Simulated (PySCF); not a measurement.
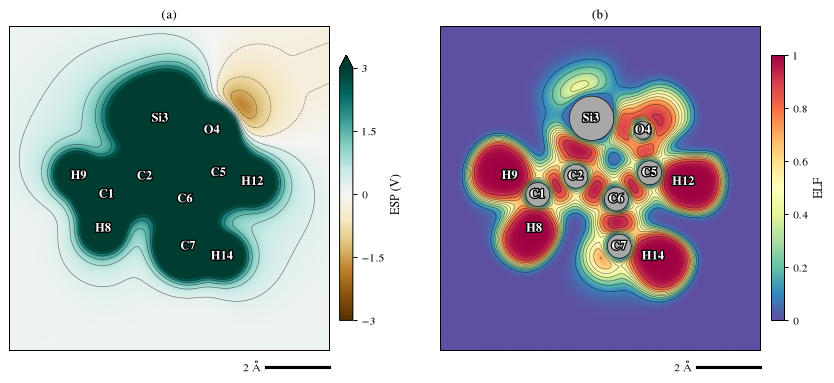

Figure. C$_{5}$H$_{8}$OSi (SMILES C=C1[SiH2]OC=C1C). (a) molecular electrostatic potential; (b) ELF on the plane of atoms C1, C2 and C6. Grey discs cover the atomic cores in the ELF map.

Geometry: GFN2-xTB.

Theory: PBE0/pcSseg-1, SCF density, gas phase, non-relativistic in PySCF 2.14.0.

```xyz
15

C     0.4648    1.8653    0.2970
C     0.5475    0.5451    0.1405
Si    2.0437   -0.6130    0.1967
O     1.1032   -1.9470   -0.0932
C    -0.2128   -1.6239   -0.2320
C    -0.5845   -0.3447   -0.1237
C    -1.9886    0.1449   -0.2542
H    -0.4718    2.3983    0.2394
H     1.3397    2.4632    0.4887
H     2.9858   -0.4718   -0.9075
H     2.6577   -0.7639    1.5109
H    -0.8575   -2.4669   -0.4248
H    -2.0663    0.8615   -1.0714
H    -2.6639   -0.6840   -0.4504
H    -2.3014    0.6448    0.6621
```

Interpret the plot.

Answer. The section cuts through C, Si, O and H sites. C–C (1.33 Å): the ELF peaks at about 0.95 between the atoms (a multiple bond). C–O (1.36 Å): the ELF peaks at about 0.85 between the atoms, as expected for a shared but strongly polarised pair. Si–O (1.66 Å): the ELF peaks at about 0.90 between the atoms: a polar covalent bond. C–Si (1.89 Å): the ELF peaks at about 0.95 between the atoms: localised, covalent bonding. C–H (1.08 Å): the ELF climbs to about 1 towards the hydrogen, as it does in any bond to H; a covalent bond by its length. The ELF also peaks beside O4, away from the bonds: lone-pair regions. Outside the dense part of the molecule the potential is most negative (−1.8 V) near O4.

Timing: the PBE0/pcSseg-1 NMR shielding run behind this (15 atoms in its input) took 17 s of wall time on one thread of AMD EPYC 9R45, with a peak memory of 0.75 GiB. The host was shared with other jobs, which can slow a run.
